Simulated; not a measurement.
# NbRu (Pm-3m): a soft mode frozen in, part 2 of 3

Wanted: the energy along a soft mode of NbRu (Pm-3m) and the structure at the end.

DFT PBEsol, scalar-relativistic, plane waves, PAW; PAW set soft_1.

So far, highest frequency on the path or at a solved wavevector (cm⁻¹): step 2 (response at finite wavevector) 217. Also lowest frequency on the path (cm⁻¹): step 2 -165.

## 5. Energy along the mode, all amplitudes (two of the runs are shown above)

An imaginary frequency means negative curvature, so the energy should fall and then rise again as anharmonic terms take over.

This step gave:

- depth at the lowest point sampled: 9.952 meV/atom
- largest atomic shift at that point: 0.14 Å

The energy from the parent by largest atomic shift:

| largest atomic shift (Å) | energy from the parent (meV/atom) |
| --- | --- |
| 0.0000 | 0 |
| 0.0400 | -2.83 |
| 0.0800 | -7.77 |
| 0.1400 | -9.95 |
| 0.2200 | 8.82 |

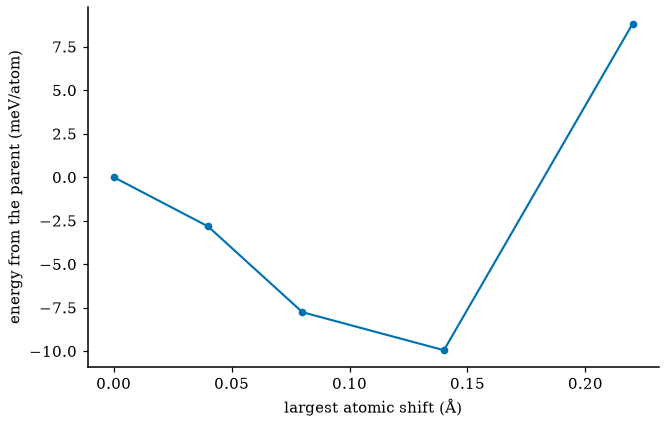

Energy from the parent against largest atomic shift.

Displacement at unit largest shift by atom:

| atom | x (Å) | y (Å) | z (Å) | size |
| --- | --- | --- | --- | --- |
| Nb1 | 0.00 | 0.00 | 0.00 | 0.00 |
| Nb2 | 0.00 | 0.00 | 0.00 | 0.00 |
| Nb3 | 0.00 | 0.00 | -0.63 | 0.63 |
| Nb4 | 0.00 | 0.00 | 0.63 | 0.63 |
| Ru5 | 0.00 | -1.00 | 0.00 | 1.00 |
| Ru6 | 0.00 | 1.00 | 0.00 | 1.00 |
| Ru7 | 0.00 | -1.00 | 0.00 | 1.00 |
| Ru8 | 0.00 | 1.00 | 0.00 | 1.00 |

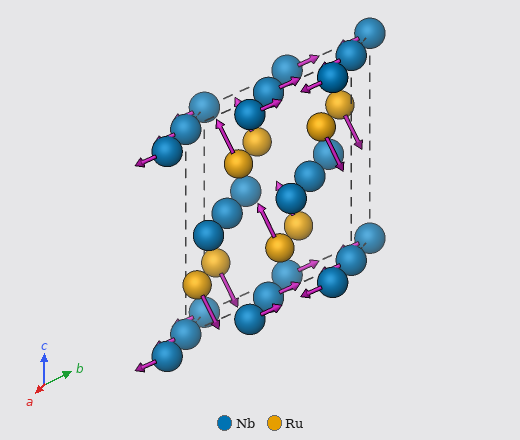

Displacement at unit largest shift as arrows, the longest 1 Å. 2×1×1 cells are drawn. Some periodic images of atoms are drawn too.

The lowest of the steps tried is at 0.14 Å, 9.95 meV/atom below the parent; the bottom of the well need not coincide with a step.

## 6. Relaxing from the distorted cell

Starting from the lowest point found, all atoms and the cell are let go, so that strain and other modes of the same symmetry can join in.

input.yaml reads:

```yaml
crystal:
  lattice:
    - [-3.1391803495, 0.0, 0.0]
    - [0.0, 0.0, -6.278360699]
    - [0.0, -6.278360699, -3.1391803495]
  atoms:
    - { symbol: Nb, position: [0.0, 0.75, 0.5] }
    - { symbol: Nb, position: [0.0, 0.25, 0.5] }
    - { symbol: Nb, position: [0.0, 0.5140611681, 1.0] }
    - { symbol: Nb, position: [0.0, 0.9859388319, 1.0] }
    - { symbol: Ru, position: [0.5, 0.6138505928, 0.2722988144] }
    - { symbol: Ru, position: [0.5, 0.1361494072, 0.2277011856] }
    - { symbol: Ru, position: [0.5, 0.3638505928, 0.7722988144] }
    - { symbol: Ru, position: [0.5, 0.8861494072, 0.7277011856] }
kpoints:
  mp_grid: { grid: [12, 6, 6] }
hamiltonian:
  xc: pbesol
  pseudopotentials: { kind: paw, paw: { folder: soft_1 }, xc_functional: pbe }
scf:
  occupations: { method: methfessel_paxton, width: 0.2 }
output:
  forces: true
  stress: true
  eigenvalues: true
relax:
  adjacent_minimum: "off"
  f_tol: 0.002
  max_steps: 120
  cell: { stress_tol: 0.03 }
```

Started as:

```bash
$ dft run input.yaml --threads 4 --pin off --max-ram 10240MiB --backend cpu --events-out ev --progress --plain --runs-dir out
```

Numbers of over 12 decimals in the logs are rounded to 6 here.

Output:

```text
[...]
Crystal: 8 atoms, lattice volume = 123.740 Å³
Basis set: ecut = 420 eV, 2445 PW (Γ), exchange–correlation on 48×90×96 points (8 copies of the dense FFT grid, shifted against one another)
Bands: 70, of which v1, the nominal top of the filled ones, is band 58 counted from 1 (57 counted from 0)
Symmetry: 8 space group operations
[...]
k-points: 91 of 432
[...]
SCF iter   1: F=—  HF=-41258.410611 eV  |F-HF|=—  |Δ(HF+E_count)|=         —  Δρ=1.79e-1  dr2=5.27e1  ethr=3.10e-3  ⟨swp⟩=5.0  Hψ=19933  notcnv=0
[...]
SCF iter   9: F=-41249.366610 eV  HF=-41249.366610 eV  |F-HF|=1.47e-8  |Δ(HF+E_count)|=   2.20e-8  S|Δr|=    0.00e0  Δρ=2.57e-6  dr2=1.64e-8  ethr=8.62e-11  ⟨swp⟩=4.0  Hψ=18770  notcnv=0
SCF 1 converged in 9 iterations: F = -41249.366610 eV  dr2 = 1.64e-8
[...]
relax step   1: F+E_penalty+E_count = -41249.36660977 eV  Δ(F+E_penalty+E_count) = +0.000e0 eV  max|allowed force component| = 6.505e-1 eV/Å  Δτ_max = 0.0000 Å  P = +0.559 GPa  Ω = 123.740 Å³  (9 SCF iters, dr2 threshold 1.00e-7 eV, accepted)
Crystal: 8 atoms, lattice volume = 123.945 Å³
Basis set: ecut = 420 eV, 2403 PW (Γ), exchange–correlation on 48×90×96 points (8 copies of the dense FFT grid, shifted against one another)
[...]
iter 1 solved again at ethr=2.78e-4 eV; its pass at ethr=3.10e-3 eV (dr2=3.22e-1 eV) is discarded
[...]
SCF iter   6: F=-41249.547671 eV  HF=-41249.547671 eV  |F-HF|=1.50e-7  |Δ(HF+E_count)|=   2.07e-6  S|Δr|=    0.00e0  Δρ=1.47e-5  dr2=2.89e-7  ethr=6.90e-10  ⟨swp⟩=5.0  Hψ=25560  notcnv=0
SCF 2 converged in 6 iterations: F = -41249.547671 eV  dr2 = 2.89e-7
relax step   2: F+E_penalty+E_count = -41249.54767120 eV  Δ(F+E_penalty+E_count) = -1.811e-1 eV  max|allowed force component| = 2.863e-1 eV/Å  Δτ_max = 0.0664 Å  P = +0.221 GPa  Ω = 123.945 Å³  energy of the carried Pulay correction = -1.347e-4 eV  (6 SCF iters, dr2 threshold 8.00e-7 eV, accepted)
Crystal: 8 atoms, lattice volume = 124.558 Å³
Basis set: ecut = 420 eV, 2425 PW (Γ), exchange–correlation on 48×90×96 points (8 copies of the dense FFT grid, shifted against one another)
[...]
SCF iter   6: F=-41249.610587 eV  HF=-41249.610587 eV  |F-HF|=2.70e-8  |Δ(HF+E_count)|=   2.73e-7  S|Δr|=    0.00e0  Δρ=5.48e-6  dr2=4.64e-8  ethr=6.90e-10  ⟨swp⟩=3.9  Hψ=17121  notcnv=0
SCF 3 converged in 6 iterations: F = -41249.610587 eV  dr2 = 4.64e-8
relax step   3: F+E_penalty+E_count = -41249.61058700 eV  Δ(F+E_penalty+E_count) = -6.292e-2 eV  max|allowed force component| = 9.254e-2 eV/Å  Δτ_max = 0.0180 Å  P = -0.976 GPa  Ω = 124.558 Å³  energy of the carried Pulay correction = -5.361e-4 eV  (6 SCF iters, dr2 threshold 8.00e-7 eV, accepted)
[... from here on, the SCF cycles and remarks between the steps are left out ...]
relax step   4: F+E_penalty+E_count = -41249.61193520 eV  Δ(F+E_penalty+E_count) = -1.348e-3 eV  max|allowed force component| = 1.418e-1 eV/Å  Δτ_max = 0.0126 Å  P = +1.021 GPa  Ω = 123.674 Å³  energy of the carried Pulay correction = +4.297e-5 eV  (6 SCF iters, dr2 threshold 8.00e-7 eV, accepted)
relax step   5: F+E_penalty+E_count = -41249.61661577 eV  Δ(F+E_penalty+E_count) = -4.681e-3 eV  max|allowed force component| = 3.477e-2 eV/Å  Δτ_max = 0.0074 Å  P = +0.101 GPa  Ω = 124.065 Å³  energy of the carried Pulay correction = -2.138e-4 eV  (5 SCF iters, dr2 threshold 8.00e-7 eV, accepted)
relax step   6: F+E_penalty+E_count = -41249.61676949 eV  Δ(F+E_penalty+E_count) = -1.537e-4 eV  max|allowed force component| = 1.590e-2 eV/Å  Δτ_max = 0.0030 Å  P = -0.068 GPa  Ω = 124.151 Å³  energy of the carried Pulay correction = -2.699e-4 eV  (5 SCF iters, dr2 threshold 7.56e-8 eV, accepted)
relax step   7: F+E_penalty+E_count = -41249.61680732 eV  Δ(F+E_penalty+E_count) = -3.784e-5 eV  max|allowed force component| = 2.560e-2 eV/Å  Δτ_max = 0.0047 Å  P = +0.071 GPa  Ω = 124.068 Å³  energy of the carried Pulay correction = -2.154e-4 eV  (6 SCF iters, dr2 threshold 2.30e-8 eV, rejected (line search))
relax step   8: F+E_penalty+E_count = -41249.61688021 eV  Δ(F+E_penalty+E_count) = -1.107e-4 eV  max|allowed force component| = 3.183e-3 eV/Å  Δτ_max = 0.0027 Å  P = -0.001 GPa  Ω = 124.113 Å³  energy of the carried Pulay correction = -2.451e-4 eV  (7 SCF iters, accepted)
relax step   9: F+E_penalty+E_count = -41249.61688180 eV  Δ(F+E_penalty+E_count) = -1.594e-6 eV  max|allowed force component| = 6.706e-4 eV/Å  Δτ_max = 0.0003 Å  P = -0.000 GPa  Ω = 124.113 Å³  energy of the carried Pulay correction = -2.450e-4 eV  (6 SCF iters, dr2 threshold 6.33e-10 eV, accepted)
relax step  10: F+E_penalty+E_count = -41249.61852239 eV  Δ(F+E_penalty+E_count) = -1.641e-3 eV  max|allowed force component| = 9.787e-4 eV/Å  Δτ_max = 0.0000 Å  P = +0.018 GPa  Ω = 124.113 Å³  stress off target by 7.07e-2 GPa  SCF on the basis re-selected at this cell (its energy is not comparable with the rows above)  (6 SCF iters)
relax step  11: F+E_penalty+E_count = -41249.61853090 eV  Δ(F+E_penalty+E_count) = -8.513e-6 eV  max|allowed force component| = 1.290e-3 eV/Å  Δτ_max = 0.0006 Å  P = +0.004 GPa  Ω = 124.119 Å³  energy of the carried Pulay correction = -3.694e-6 eV  (5 SCF iters, dr2 threshold 1.25e-8 eV, accepted)
[...]
SCF iter   1: F=—  HF=-41249.618543 eV  |F-HF|=—  |Δ(HF+E_count)|=         —  Δρ=6.81e-6  dr2=5.64e-9  ethr=9.15e-8  ⟨swp⟩=3.0  Hψ=36211  notcnv=0
eigensolver tolerance schedule: the retry pair's looser diagonalisation over-reported the residual by 18798.72 of it (diagonalisation noise at 1.25 of the residual, at the tolerance the schedule requests for it); recorded, not acted on — ethr = c·dr2/N_el stays at c = 1.0e-1
[...]
SCF iter   2: F=—  HF=-41249.618546 eV  |F-HF|=—  |Δ(HF+E_count)|=   2.89e-6  S|Δr|=    0.00e0  Δρ=3.48e-6  dr2=1.98e-9  ethr=4.87e-12  ⟨swp⟩=3.0  Hψ=14153  notcnv=0
[...]
SCF iter   5: F=-41249.618546 eV  HF=-41249.618546 eV  |F-HF|=0.00e0  |Δ(HF+E_count)|=  7.28e-12  S|Δr|=    0.00e0  Δρ=1.85e-8  dr2=5.45e-13  ethr=1.00e-12  ⟨swp⟩=5.1  Hψ=25317  notcnv=0
SCF 12 converged in 5 iterations: F = -41249.618546 eV  dr2 = 5.45e-13
relax step  12: F+E_penalty+E_count = -41249.61854636 eV  Δ(F+E_penalty+E_count) = -1.546e-5 eV  max|allowed force component| = 1.281e-3 eV/Å  Δτ_max = 0.0000 Å  P = +0.004 GPa  Ω = 124.119 Å³  stress off target by 2.89e-2 GPa  SCF on the basis re-selected at this cell (its energy is not comparable with the rows above)  (5 SCF iters)
[...]
SCF converged after 5 iterations
[...]
Free energy (F): -41249.618546 eV
[...]
Internal energy: -41249.624533 eV  (E = F + TS)
E sigma→0 (E₀):  -41249.620043 eV
Entropy (-TS):   0.005987 eV (0.748 meV/atom)
Fermi energy:    20.974719 eV
[...]
--- Forces (eV/Å), atoms counted from 1 ---
  atom   1  Nb     0.00000000     0.00000000     0.00000000
  atom   2  Nb     0.00000000     0.00000000    -0.00000000
  atom   3  Nb     0.00000000     0.00000000     0.00004191
  atom   4  Nb     0.00000000     0.00000000    -0.00004191
  atom   5  Ru     0.00000000    -0.00050497     0.00000000
  atom   6  Ru     0.00000000     0.00128073     0.00000000
  atom   7  Ru     0.00000000    -0.00128073     0.00000000
  atom   8  Ru     0.00000000     0.00050497     0.00000000
  max |Σ_I F_I| component: 6.78e-21 eV/Å
--- Stress (GPa, compression-positive) ---
        0.028878       0.000000       0.000000
        0.000000      -0.008269       0.000000
        0.000000       0.000000      -0.007723
  P = ⅓ Tr σ = 0.0043 GPa (0.043 kbar)
--- Band table (eV; the first three rows and the last of 91) ---
  k-point 0: bands = [... 54 lower, 19.4621, 20.0984, 20.1567, 20.5432, 20.7829, 20.9522, 20.9605, 21.3523, ... 8 higher]
  k-point 1: bands = [... 54 lower, 19.3031, 20.0311, 20.1487, 20.5184, 20.6408, 20.9588, 21.4231, 21.6243, ... 8 higher]
  k-point 2: bands = [... 54 lower, 19.6695, 19.8446, 19.8737, 20.5795, 20.7620, 21.3381, 21.4975, 21.7588, ... 8 higher]
  k-point 90: bands = [... 54 lower, 19.8858, 20.0527, 20.6148, 21.0576, 21.3672, 21.5502, 21.5691, 21.7421, ... 8 higher]
--- Relaxed structure (10 steps of the walk, 9 accepted, 2 SCFs on fresh bases) ---
  F+E_penalty+E_count = -41249.61854636 eV   max|allowed force component| = 1.281e-3 eV/Å   (the final SCF, on the basis selected at the relaxed cell)
  cell:  # Å, volume = 124.1193 Å³
    - [-3.039856, 0.0, 0.0]
    - [0.0, 0.0, -6.204440]
    - [0.0, -6.580877, -3.102220]
  atoms:
    - { symbol: Nb, position: [0.0, 0.75, 0.5] }
    - { symbol: Nb, position: [0.0, 0.25, 0.5] }
    - { symbol: Nb, position: [0.0, 0.520902, 1.0] }
    - { symbol: Nb, position: [0.0, 0.979098, 1.0] }
    - { symbol: Ru, position: [0.5, 0.609243, 0.281513] }
    - { symbol: Ru, position: [0.5, 0.130108, 0.239785] }
    - { symbol: Ru, position: [0.5, 0.369892, 0.760215] }
    - { symbol: Ru, position: [0.5, 0.890757, 0.718487] }
```

The job ended after 81 s (4 threads of AMD EPYC 9R14 (Zen 4), shared host; peak memory 0.98 GiB).

Relaxation path:

| step | energy less that of the first step (eV) | largest force component (eV/Å) | pressure (GPa) | volume (Å³) |
| --- | --- | --- | --- | --- |
| 1 | 0.0000 | 0.6505 | 0.56 | 123.74 |
| 2 | -0.1811 | 0.2863 | 0.22 | 123.94 |
| 3 | -0.2440 | 0.0925 | -0.98 | 124.56 |
| 4 | -0.2453 | 0.1418 | 1.02 | 123.67 |
| 5 | -0.2500 | 0.0348 | 0.10 | 124.07 |
| 6 | -0.2502 | 0.0159 | -0.07 | 124.15 |
| 7 | -0.2502 | 0.0256 | 0.07 | 124.07 |
| 8 | -0.2503 | 0.0032 | 0.00 | 124.11 |
| 9 | -0.2503 | 0.0007 | 0.00 | 124.11 |
| 10* | -0.2519 | 0.0010 | 0.02 | 124.11 |
| 11 | -0.2519 | 0.0013 | 0.00 | 124.12 |
| 12* | -0.2519 | 0.0013 | 0.00 | 124.12 |

Relaxation steps marked * repeat the geometry before them on a plane-wave basis chosen anew for their cell, so energy and pressure can jump there. Relaxation step 7 was tried and not accepted.

The run keeps the 8 symmetry operations that it works with, so distortions that break them were not tested.

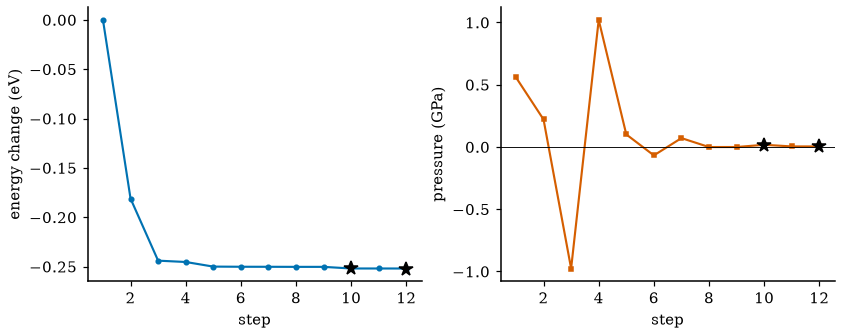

Energy and pressure along the relaxation. Stars mark steps on a basis chosen anew.

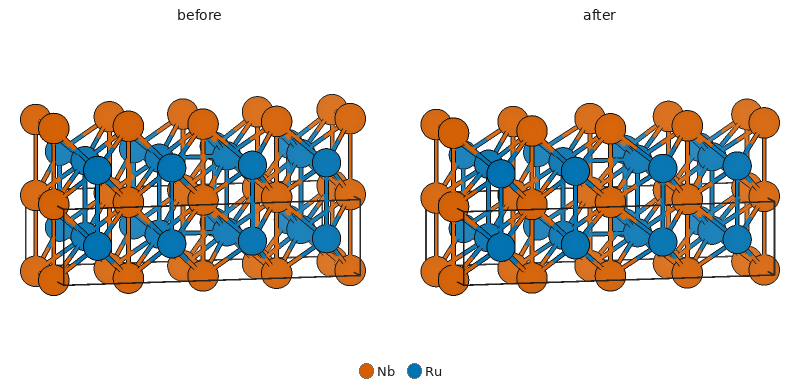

Before and after, at one scale.

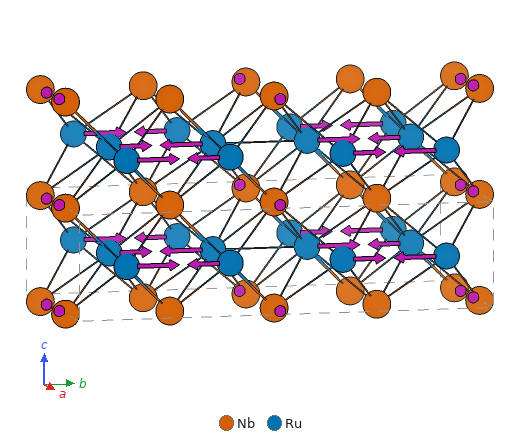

Displacements in the relaxation, exaggerated, measured against the changing cell; the longest in the cell stands for 0.08 Å. 1×1×2 conventional cells are drawn. Some periodic images of atoms are drawn too.

| conventional cell, symmetrised | before | after | change |
| --- | --- | --- | --- |
| a (Å) | 6.278 | 6.204 | -1.2 % |
| b (Å) | 12.557 | 13.162 | +4.8 % |
| c (Å) | 3.139 | 3.040 | -3.2 % |
| volume (Å³/atom) | 15.47 | 15.51 | +0.3 % |

The atoms that moved most (Å, as changes of fractional coordinates times the final cell):

| atom | dx | dy | dz | length |
| --- | --- | --- | --- | --- |
| Ru6 | 0.000 | -0.080 | 0.000 | 0.080 |
| Ru7 | 0.000 | 0.080 | 0.000 | 0.080 |
| Ru8 | 0.000 | 0.061 | 0.000 | 0.061 |
| Ru5 | 0.000 | -0.061 | 0.000 | 0.061 |
| Nb3 | 0.000 | 0.000 | -0.042 | 0.042 |
| Nb4 | 0.000 | 0.000 | 0.042 | 0.042 |

Final coordinates:

```cif
data_structure
_symmetry_space_group_name_H-M 'P 1'
_symmetry_Int_Tables_number 1
_cell_length_a 3.0399
_cell_length_b 6.2044
_cell_length_c 7.2754
_cell_angle_alpha 64.761
_cell_angle_beta 90.000
_cell_angle_gamma 90.000
_cell_volume 124.12
loop_
_atom_site_label
_atom_site_type_symbol
_atom_site_fract_x
_atom_site_fract_y
_atom_site_fract_z
_atom_site_occupancy
Nb1 Nb 0.00000 0.75000 0.50000 1
Nb2 Nb 0.00000 0.25000 0.50000 1
Nb3 Nb 0.00000 0.52090 0.00000 1
Nb4 Nb 0.00000 0.97910 0.00000 1
Ru5 Ru 0.50000 0.60924 0.28151 1
Ru6 Ru 0.50000 0.13011 0.23978 1
Ru7 Ru 0.50000 0.36989 0.76022 1
Ru8 Ru 0.50000 0.89076 0.71849 1
```

Numbers from this step:

```yaml
pressure: 0.004295 GPa
volume_per_atom: 15.51 Å³
```

The distorted start has space group Cmmm; the relaxation ends in Cmmm.

## 7. The new phase in its own primitive cell

The relaxed structure is symmetrised, reduced to its primitive cell and relaxed tightly, as its phonons need.

input.yaml, the sections that differ from step 6:

```yaml
crystal:
  lattice:
    - [3.1022199786, -6.5808768544, 0.0]
    - [3.1022199786, 6.5808768544, 0.0]
    - [0.0, 0.0, 3.0398559781]
  atoms:
    - { symbol: Nb, position: [0.0, 0.5, 0.0] }
    - { symbol: Nb, position: [0.5, 0.0, 0.0] }
    - { symbol: Nb, position: [0.2709015533, 0.2709015533, 0.0] }
    - { symbol: Nb, position: [0.7290984467, 0.7290984467, 0.0] }
    - { symbol: Ru, position: [0.640756683, 0.359243317, 0.5] }
    - { symbol: Ru, position: [0.1198924763, 0.8801075237, 0.5] }
    - { symbol: Ru, position: [0.8801075237, 0.1198924763, 0.5] }
    - { symbol: Ru, position: [0.359243317, 0.640756683, 0.5] }
kpoints:
  mp_grid: { grid: [6, 6, 12] }
relax:
  adjacent_minimum: "off"
  f_tol: 0.001
  max_steps: 60
  cell: { stress_tol: 0.01 }
# hamiltonian, scf, output: as in step 6
```

Output:

```text
[...]
Crystal: 8 atoms, lattice volume = 124.119 Å³
Basis set: ecut = 420 eV, 2409 PW (Γ), exchange–correlation on 100×100×48 points (8 copies of the dense FFT grid, shifted against one another)
Bands: 70, of which v1, the nominal top of the filled ones, is band 58 counted from 1 (57 counted from 0)
Symmetry: 8 space group operations
[...]
k-points: 91 of 432
[...]
atoms:
    - { symbol: Nb, position: [2.7755575615628914e-17, 0.5, 0.0] }
    - { symbol: Nb, position: [0.5, 2.7755575615628914e-17, 0.0] }
    - { symbol: Nb, position: [0.270909, 0.270909, 0.0] }
    - { symbol: Nb, position: [0.729091, 0.729091, 0.0] }
    - { symbol: Ru, position: [0.640762, 0.359238, 0.5] }
    - { symbol: Ru, position: [0.119883, 0.880117, 0.5] }
    - { symbol: Ru, position: [0.880117, 0.119883, 0.5] }
    - { symbol: Ru, position: [0.359238, 0.640762, 0.5] }
[key lines of the parts left out:]
SCF converged after 4 iterations
Free energy (F): -41249.618544 eV
Fermi energy:    20.974348 eV
P = ⅓ Tr σ = -0.0001 GPa (-0.001 kbar)
```

It took 24 s on 4 threads; peak memory 0.98 GiB; 94 s of CPU time.

Little changed from the start: no atom moved by 0.005 Å and no cell edge by 0.1 %.

Numbers from this step:

| Item | Value |
| --- | --- |
| pressure | -9.60e-5 GPa |
| volume per atom | 15.52 Å³ |

The largest force component left is 0.35 meV/Å and the pressure is 0.000 GPa, within the tolerances set. The cell now holds 15.52 Å³/atom.

(Continued in part 3 of 3.)

[Logs are printed without paths, hosts, clocks, repeated set-up lines and the standing remarks that a program may print on its own settings, such as how far it seeks lower states.]

[Hosts, paths, dates, database ids (printed as entryN), source tags and the programs' standing remarks are cut or masked in the printed files.]
